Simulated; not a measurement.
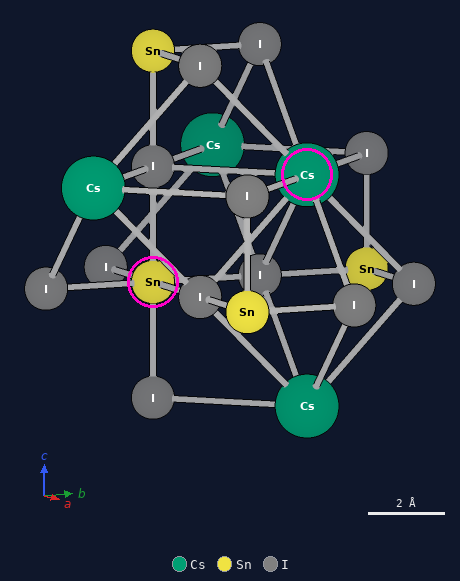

Perfect CsSnI$_{3}$. A ball-and-stick model of the atoms within 6.0 Å of one point, seen slightly off an axis.

Computed with DFT, PBEsol, PAW, plane waves. (plane-wave cutoff 420 eV; k-point mesh 1 × 1 × 1; mesh shifted by (0.25, 0.25, 0.25); collinear spin) Fermi-Dirac smearing of 0.01 eV. The axes drawn are those of the host's conventional cell.

A caesium atom is replaced by copper and a tin atom is replaced by caesium, the two sites 5.3 Å apart at the ringed places, in charge state 0. The supercell has 40 sites, and the atoms are relaxed at the host's cell.

Q: Predict the relaxed surroundings of the defect.

A: The Cu atom ends with 3 I at 2.49 to 2.55 Å, 1 Sn at 2.61 Å. In the host the Sn atom has 6 I at 3.08 Å; the Cs atom ends with 6 I at 3.54 to 3.71 Å. Of the host's atoms, an iodine atom moves furthest from its site, by 1.98 Å. The Cu atom itself moves about 3.50 Å from where it was put, the exact value depending on how a shift of the host is counted. The Cs atom itself moves about 0.65 Å from where it was put, the exact value depending on how a shift of the host is counted. The cell's net moment is 0.69 μB.

The relaxed defect, seen from the same direction:

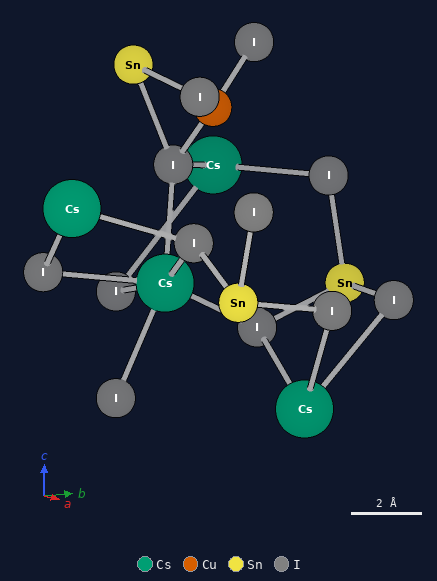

Cost: the PBEsol relaxation behind this (40 atoms in its input) needed 44 s of wall time on one NVIDIA GB200 GPU, with 8 threads of Arm Neoverse V2. Launch command: `dft run in.yaml --threads 8 --pin off --max-ram 118750MiB --runs-dir r --events-out ev --progress --plain --backend cuda --devices 0, --max-vram 170GiB`. The machine was shared, and the program was a development build.
